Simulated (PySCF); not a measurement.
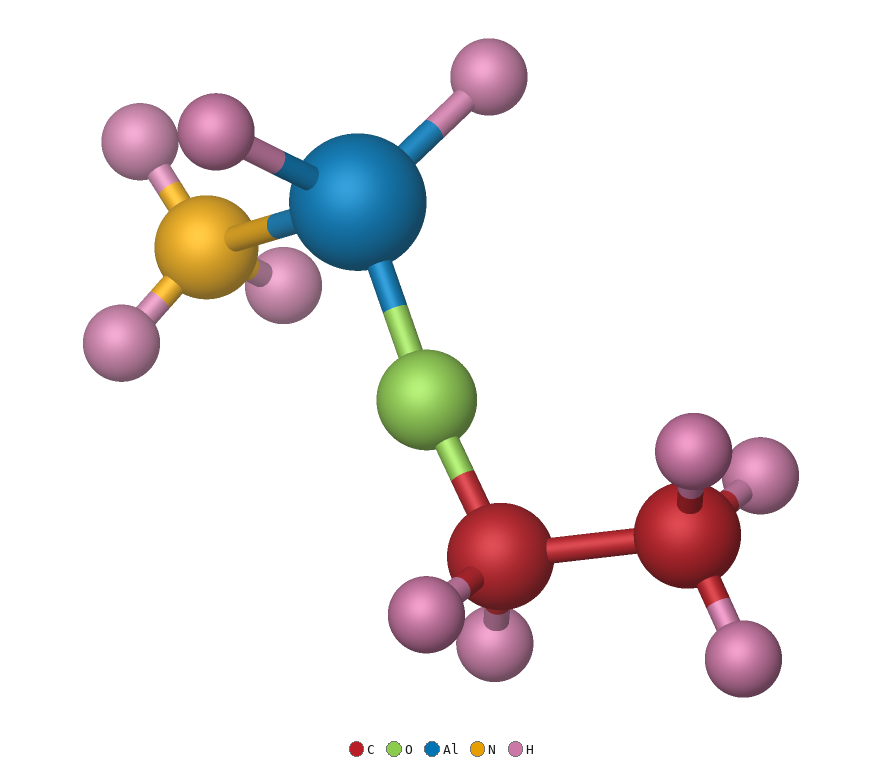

Rendered structure (ball-and-stick style).

Geometry: an image of a reaction path computed with GFN2-xTB, not a minimum.

Identify the structure.

Formula C2H10AlNO. As SMILES it reads `CC[O][AlH2-][NH3+]`. Coordination: 2 C tetrahedral; 1 O linear; 1 Al tetrahedral; 1 N tetrahedral.

Run time: the PBE0/pcSseg-1 NMR shielding run behind this (15 atoms in its input) took 13 s of wall time on one thread of Intel Xeon 6975P-C, with a peak memory of 0.78 GiB. The host was shared with other jobs, which can slow a run.
